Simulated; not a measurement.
```xyz
10

C    -0.0238    0.2941   -1.9536
C     0.8574   -0.6241   -1.1058
Cl   -0.3656   -1.6595   -0.0908
F    -1.9222    1.1877    0.2866
Ge   -1.7365    0.1051   -1.0273
H     0.3276    1.3367   -1.9622
H    -0.1310   -0.0610   -2.9895
H    -3.0810   -0.4748   -1.4562
H     1.4599   -0.1123   -0.3470
H     1.4514   -1.3586   -1.6620
```

Geometry: B3LYP-D3(BJ)/def2-SVP.

Method: isolated molecule in a Gaussian basis; Kohn-Sham density functional theory, functional PBE0.

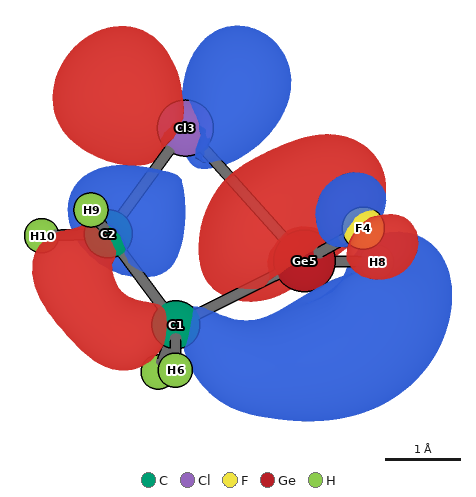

C2H5ClFGe (charge +1). One frontier orbital at ±0.08 Å⁻³ᐟ² (blue and red are the two phases), seen across its widest extent.

Which orbital is it: HOMO or LUMO?

Answer. The LUMO, at −6.91 eV. By Hirshfeld shares it lies mainly on Ge5 (about 40 %), Cl3 (about 30 %) and C2 (about 10 %).

The run behind this (10 atoms in its input) needed 38 s of wall time on 2 threads of Intel Xeon at 2.5 GHz (Skylake/Cascade Lake). The host was shared, and the program was a development build.
